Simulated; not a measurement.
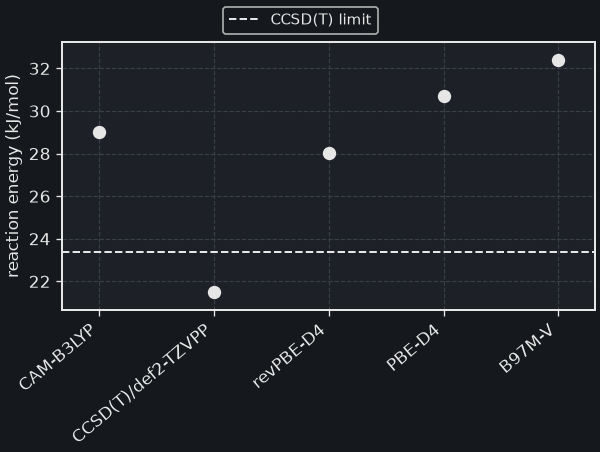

Electronic reaction energy of C₂H₇BZn (C[B](C)[ZnH]) + C₂H₇As (C[AsH]C) → C₃H₉As (C[As](C)C) + CH₅BZn (C[BH][ZnH]) (SMILES in brackets) at several levels (functionals in def2-TZVPP unless a basis is named), isolated molecules at PBE0-D4 triple-zeta geometries, minima by their frequencies, no zero-point or thermal terms. The line is frozen-core CCSD(T) at the basis limit (MP2 extrapolated from triple and quadruple zeta, plus CCSD(T) less MP2 in a smaller set). Choice of cores on heavy atoms: Zn/Cu 3s3p. No dispersion term is added to CAM-B3LYP. The distance of CCSD(T)/def2-TZVPP to the limit includes basis error.

Q: What do zero-point energy and temperature add?

A: Zero-point change 1.9 kJ/mol; at 298.15 K and 1 bar the CCSD(T) limit plus thermal terms gives an enthalpy of reaction of 24.8 and a free energy of 33.9 kJ/mol (harmonic PBE0-D4 modes, ideal gas).

Q: What range do the values span, the line included?

A: From 21.5 kJ/mol (CCSD(T)/def2-TZVPP) to 32.4 kJ/mol (B97M-V).

Caveats: no scalar relativity up to krypton; outer-core shells are correlated without core-valence functions, which makes the correlated values less sure.
